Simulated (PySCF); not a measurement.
```xyz
38
charge 0, multiplicity 1
O    -1.7016    0.1711    2.7018
P    -0.8846    0.0865    1.4851
C     0.9207    0.0822    1.9258
C     1.8541    0.0573    0.7697
C     2.4766    1.2227    0.3321
C     3.3112    1.2114   -0.7703
C     3.5222    0.0210   -1.4442
Br    4.6637   -0.0035   -2.9712
C     2.9204   -1.1534   -1.0250
C     2.0920   -1.1288    0.0811
C    -1.2017   -1.4411    0.5360
C    -1.7075   -1.4543   -0.7544
C    -1.9969   -2.6616   -1.3680
C    -1.7898   -3.8536   -0.6954
C    -1.3035   -3.8414    0.6025
C    -1.0155   -2.6374    1.2177
C    -1.1107    1.4825    0.3450
C    -0.4609    1.5804   -0.8802
C    -0.6770    2.6864   -1.6813
C    -1.5402    3.6898   -1.2690
C    -2.1928    3.5893   -0.0513
C    -1.9757    2.4868    0.7559
H     1.0466    0.9831    2.5340
H     1.0502   -0.7882    2.5763
H     2.3013    2.1523    0.8540
H     3.7925    2.1179   -1.1036
H     3.0983   -2.0757   -1.5561
H     1.6190   -2.0431    0.4091
H    -1.8834   -0.5259   -1.2776
H    -2.3903   -2.6704   -2.3739
H    -2.0166   -4.7926   -1.1784
H    -1.1549   -4.7701    1.1335
H    -0.6582   -2.6117    2.2384
H     0.2062    0.7962   -1.2066
H    -0.1738    2.7635   -2.6339
H    -1.7046    4.5497   -1.9014
H    -2.8714    4.3670    0.2661
H    -2.4699    2.3803    1.7108
```

What structure does this define?

Formula C19H16BrOP. As SMILES it reads `O=P(Cc1ccc(Br)cc1)(c1ccccc1)c1ccccc1`. Independent rings (smallest set): 3 of 6 members, 3 of them aromatic. Among its groups: C–Br bond. The point group is C1.

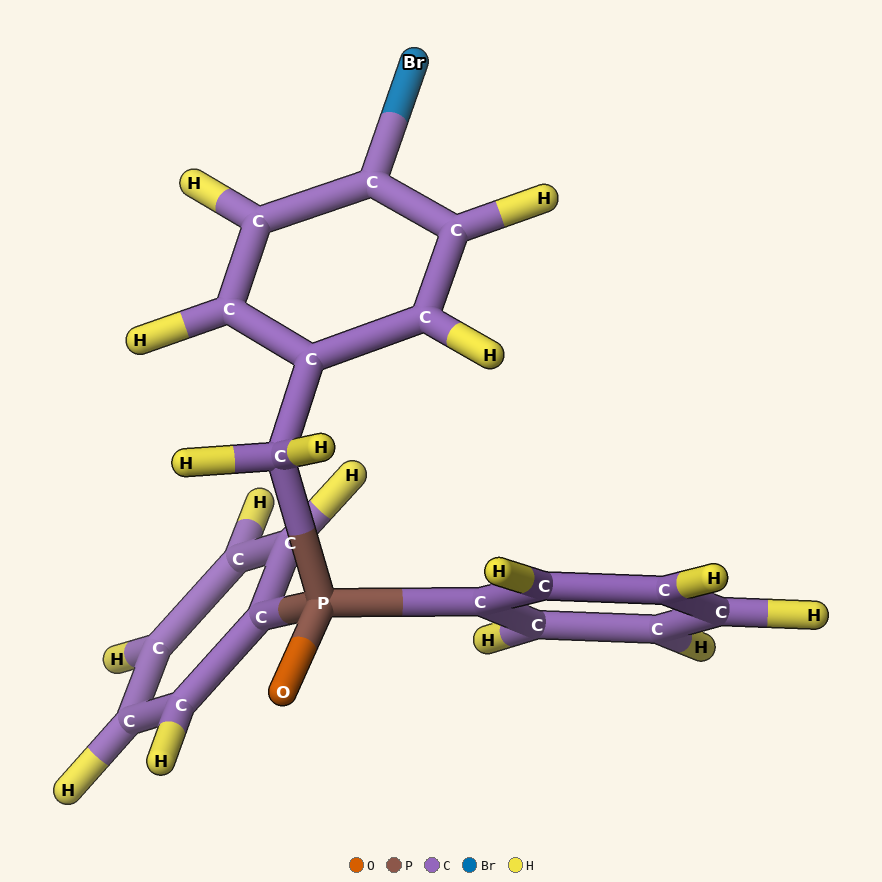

The picture comes from a calculation with PySCF.

Timing: the PBE0-D3(BJ)/def2-SVP geometry optimisation behind this (38 atoms in its input) took 14 min on 4 threads of Arm Neoverse V1, with a peak memory of 3.4 GiB. The host was shared with other jobs, which can slow a run.
